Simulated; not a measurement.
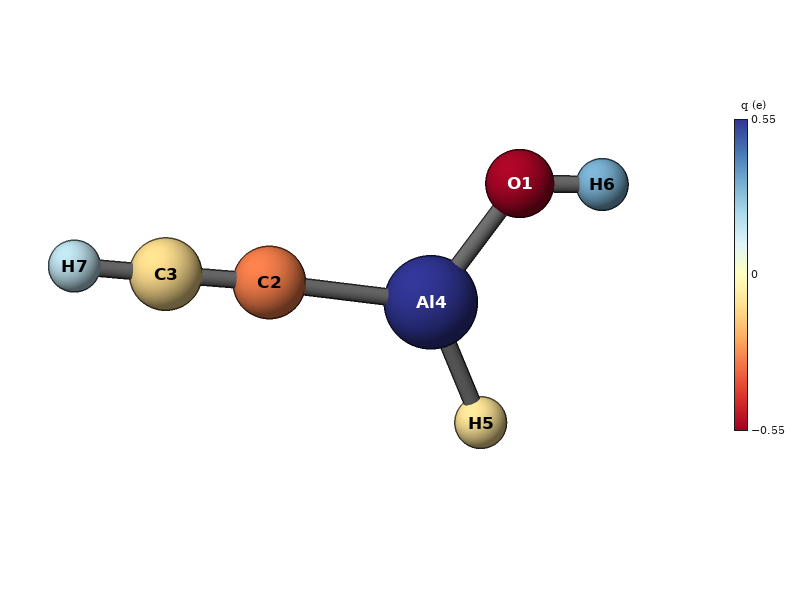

Atoms are coloured by their Mulliken charges. The computed structure is the end point of a PBE0-D4/def2-TZVP optimisation. No frequency run is at hand to confirm it as a minimum. Level of theory: RKS PBE0-D4/def2-TZVP.

Question: Which atom carries the highest charge (most positive or least negative)?

Answer: Al4 (0.55 e).

Question: And the lowest?

Answer: O1 (−0.54 e).

List the Mulliken charges.

```tsv
atom	value (e)
O1	−0.54
C2	−0.30
C3	−0.11
Al4	0.55
H5	−0.09
H6	0.32
H7	0.18
```

Mulliken values depend strongly on the basis set and can even reverse the polarity of a bond.

Timing: the PBE0-D4/def2-TZVP run behind this (7 atoms in its input) took 2.5 min (wall time) on 2 threads of Arm Neoverse V1. The host was shared with other jobs. The program was a development build.
